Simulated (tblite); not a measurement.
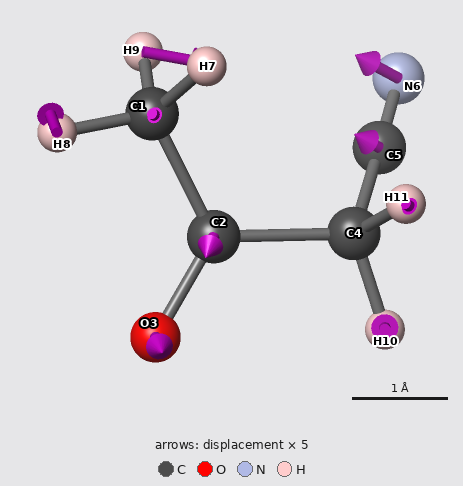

This is a relaxation of C4H5NO. The starting structure is drawn; purple arrows show the displacements, 5 times their true length. The two geometries are superimposed by the best rigid fit.

The picture is a ball-and-stick view, seen at a tilt.

The calculation used GFN2-xTB geometry optimisation, gas phase (tblite 0.8.0). 

### What happened in the run?

The atom that moves furthest after the best rigid fit is H9 (0.16 Å). By element the largest moves are H 0.16 Å, N 0.13 Å, O 0.11 Å, C 0.08 Å. Among the contacts that change: C2–O3 1.224 → 1.199 Å, C2–C4 1.512 → 1.534 Å, C5–N6 1.159 → 1.143 Å, C4–C5 1.453 → 1.438 Å. Among the angles between lasting bonds that change: C1–C2–C4 117.5° → 114.3°, C1–C2–O3 122.0° → 124.5°, H10–C4–H11 106.7° → 109.1°. Over 55 geometry steps the energy falls by 7.75 kJ/mol. Cost: 0.13 s on 1 thread of Intel(R) Xeon(R) 6975P-C, with other jobs on the host.
